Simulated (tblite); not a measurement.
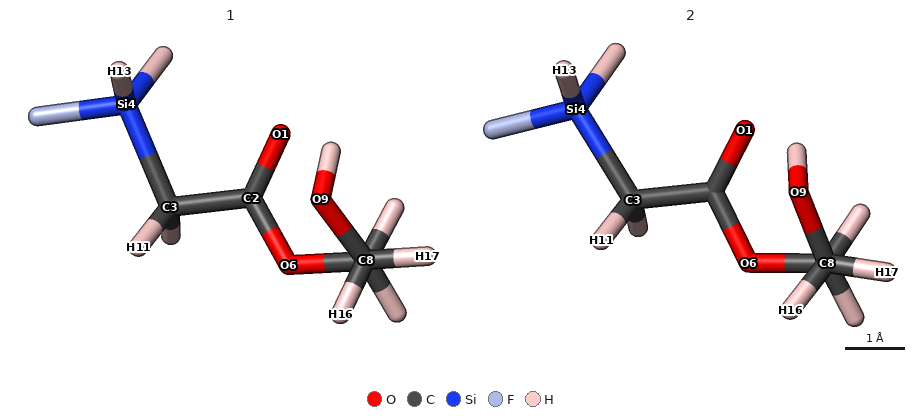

Two geometries of C4H9FO3Si, drawn at one scale. One is the start of a relaxation, the other its converged end. A stick model, seen from a free direction.

These are results of GFN2-xTB geometry optimisation, gas phase in tblite 0.8.0, not measurements. 

Which of the two is the end point?

Answer. Structure 1 is the relaxed one. The largest move after the best rigid fit is that of an O atom, 0.33 Å. By element the largest moves are O 0.33 Å, F 0.29 Å, H 0.28 Å, Si 0.20 Å, C 0.16 Å. Near-neighbour distances that change, for instance: C–Si 1.838 → 1.903 Å, H–Si 1.499 → 1.452 Å, C–O 1.362 → 1.331 Å, F–Si 1.599 → 1.618 Å. Bond angles that change, for instance: C–C–Si 115.4° → 105.8°, H–Si–H 109.5° → 116.7°, Si–C–H 108.8° → 113.7°. Among other motions, groups turn about C–O by about 30°. Over 93 geometry steps the energy falls by 21.9 kJ/mol.

The GFN2-xTB geometry optimisation behind this (18 atoms in its input) took 1.2 s of wall time on one thread of Arm Neoverse N1, with a peak memory of 0.18 GiB. The host was shared, so the time is rough.
